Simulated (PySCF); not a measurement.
## Electronic structure of C$_{3}$H$_{6}$Cl$_{2}$OSi in real space

```xyz
13

Cl    2.7951    0.2164    0.2334
C     1.4128   -0.8816    0.0544
Cl    1.9380   -2.3522   -0.8002
C     0.2948   -0.1708   -0.6756
O    -0.9345   -0.8815   -0.5287
C    -1.7204   -0.0044    0.2958
Si   -0.4050    1.3957    0.2144
H     1.1048   -1.1915    1.0545
H     0.5519   -0.0885   -1.7365
H    -1.8950   -0.4627    1.2743
H    -2.6904    0.1670   -0.1757
H     0.2402    1.7593    1.4693
H    -0.6965    2.4952   -0.6970
```

Geometry: GFN2-xTB.

These are results of PBE0/pcSseg-1, SCF density, gas phase, non-relativistic in PySCF 2.14.0, not measurements.

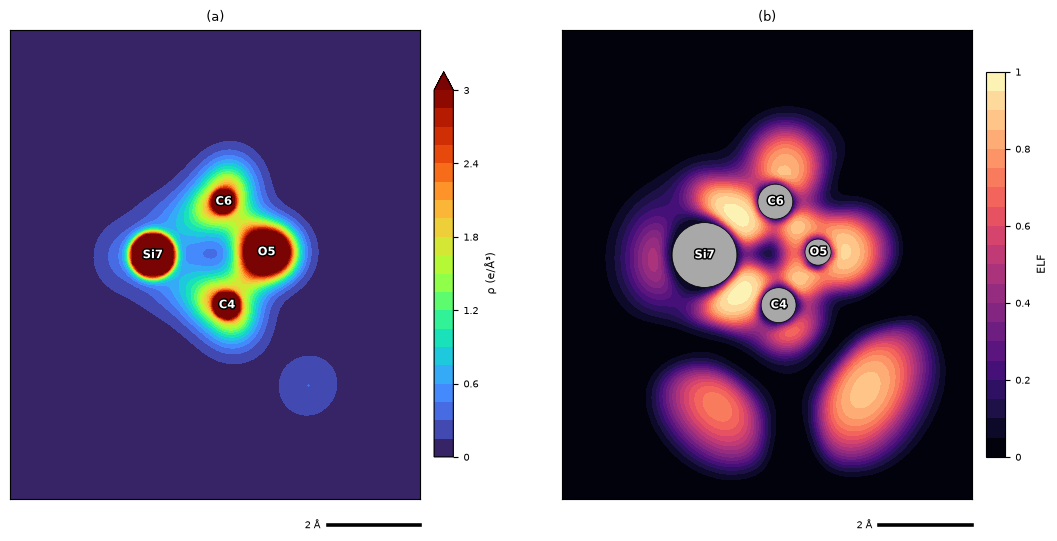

Figure 1. (a) total electron density; (b) electron localisation function on the plane of atoms O5, C4 and Si7. Grey discs cover the atomic cores in the ELF map.

What does the map show?

Answer. The section cuts through C, O and Si sites.
C–O (1.43 Å): ρ at the midpoint is about 2 e/Å³, with its minimum of 1.8 e/Å³ about 0.5 Å from C; the ELF peaks at about 0.90 between the atoms, as expected for a shared but strongly polarised pair.
C–Si (1.92 Å): ρ is about 0.89 e/Å³ halfway; the ELF peaks at about 0.95 between the atoms (a shared electron pair).
The ELF also peaks beside Cl3 and O5, away from the bonds: lone-pair regions.

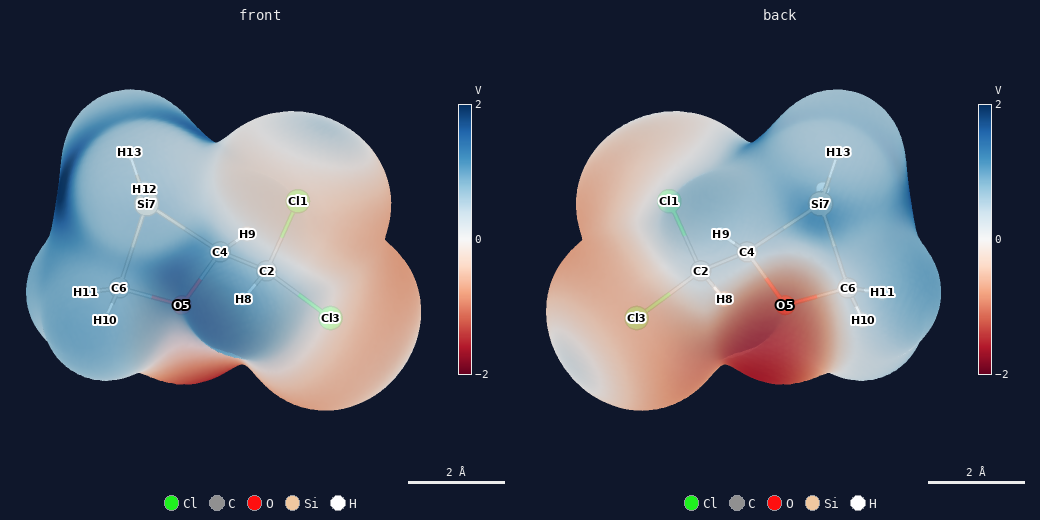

Figure 2. The electrostatic potential painted on the density surface at 0.002 e/bohr³, seen from the front and from behind; red is negative and blue positive.

Describe the electrostatic potential map.

Answer. The most negative region (about −1.6 V) lies over O5, the most positive (about +1.9 V) over Si7. Cl1 shows a σ-hole: about +0.5 V at the tip opposite its bond, against about −0.1 V on its flanks. Cl3 shows a σ-hole: about +0.3 V at the tip opposite its bond, against about −0.7 V on its flanks. O5 is a likely acceptor of a hydrogen bond.

How polar is the molecule by this calculation?

Answer. Its dipole moment is 3.51 D.

Timing: the PBE0/pcSseg-1 NMR shielding run behind this (13 atoms in its input) took 49 s of wall time on one thread of Arm Neoverse N1, with a peak memory of 0.73 GiB. The host was shared with other jobs.
